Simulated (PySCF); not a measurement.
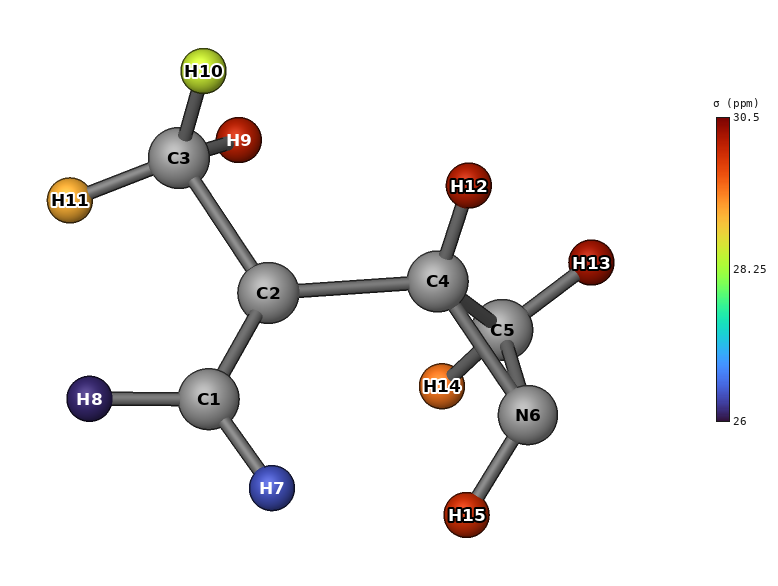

Atoms are coloured by their isotropic NMR shieldings (H only, the others grey). Geometry: a frame of a GFN2-xTB molecular-dynamics simulation, not a minimum. Properties computed with GIAO PBE0/pcSseg-1 NMR shielding, non-relativistic, gas phase (PySCF 2.14.0).

**Which H atom is the most shielded (lowest chemical shift)?**

H13 (30.21 ppm).

**Which H atom is the least shielded (highest chemical shift)?**

H8 (26.15 ppm).

**How wide is the range of H shifts?**

4.06 ppm.

List the isotropic NMR shieldings of the H atoms.

| atom | σ (ppm) |
| --- | --- |
| H7 | 26.41 |
| H8 | 26.15 |
| H9 | 30.10 |
| H10 | 28.52 |
| H11 | 29.07 |
| H12 | 30.10 |
| H13 | 30.21 |
| H14 | 29.43 |
| H15 | 29.94 |

Time and hardware: the PBE0/pcSseg-1 NMR shielding run behind this (15 atoms in its input) took 37 s (wall time) on one thread (processor not recorded).
